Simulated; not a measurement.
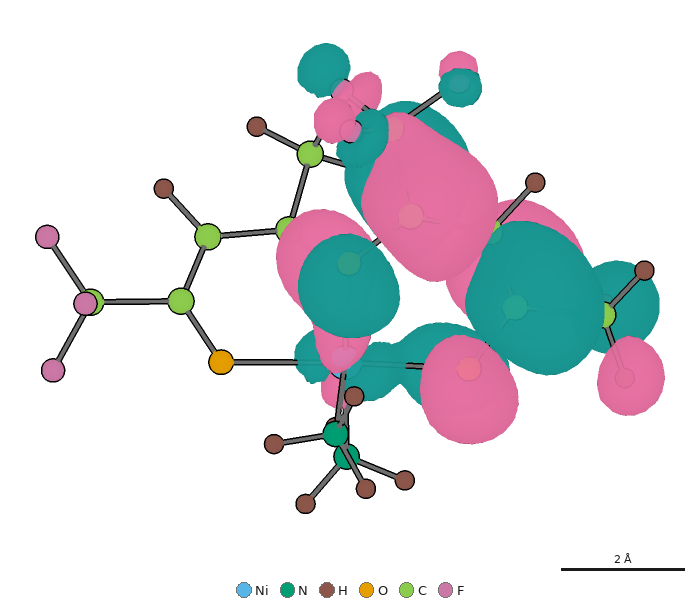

*C10H14F6N2NiO4 (cis-Ni(NH3)2(tfac)2) (triplet). The LUMO (β) at ±0.06 Å⁻³ᐟ² (teal and pink are the two phases), seen across its widest extent.*

Geometry: PBE-D4/def2-SVP; not at a stationary point (largest force 1.4 eV/Å).

Level of theory: UKS PBE0-D4/def2-TZVP.

```xyz
37

Ni    0.8694    0.0223    0.8793
N     0.7049   -0.2252    2.9518
H     0.9985   -1.1792    3.2022
H    -0.3059   -0.1660    3.1353
H     1.1700    0.4400    3.5824
N     2.9305    0.4059    0.7557
H     3.6184   -0.0779    1.3466
H     3.0307    1.4206    0.9030
H     3.1848    0.2243   -0.2247
O    -1.1589   -0.2000    0.7814
C    -1.9123    0.7110    0.3121
C    -3.2604    0.2652   -0.2124
C    -1.5699    2.0918    0.2105
C    -0.3321    2.6307    0.5865
C    -0.1294    4.1541    0.4724
F     0.1283    4.6828    1.6936
F    -1.2002    4.8072   -0.0340
F     0.9308    4.4303   -0.3197
O     0.6980    2.0329    1.0372
H    -3.6058   -0.6280    0.3417
H    -3.1275   -0.0281   -1.2758
H    -4.0243    1.0646   -0.1723
H    -2.3231    2.7806   -0.1901
O     1.0858   -1.9957    0.8059
C     0.6978   -2.6979   -0.1810
C     0.5548   -4.1862    0.0700
C     0.3625   -2.1930   -1.4699
C     0.4385   -0.8392   -1.8352
C    -0.0719   -0.4372   -3.2340
F    -1.2422    0.2439   -3.1090
F    -0.3070   -1.4931   -4.0490
F     0.8047    0.3740   -3.8575
O     0.8383    0.1542   -1.1518
H    -0.4085   -4.3711    0.5921
H     1.3621   -4.5316    0.7447
H     0.5603   -4.7822   -0.8616
H     0.0105   -2.9048   -2.2265
```

Q: Describe this orbital and give its energy.

A: Its weight (Hirshfeld) is mainly on C28 (about 25 %), C25 (about 20 %), O33 (about 15 %), O24 (about 15 %) and C27 (about 10 %). Its energy is −1.50 eV.

Run time: the PBE0-D4/def2-TZVP single point behind this (37 atoms in its input) needed 12 s of wall time on one NVIDIA H100 GPU, with 2 threads of AMD EPYC 7R13. Launch command: `dft run in.yaml --threads 2 --pin off --events-out ev --progress --plain --max-ram 22528MiB --backend cuda --devices 0, --max-vram 18GiB`. The host and GPU were shared with other jobs. The program was a development build.
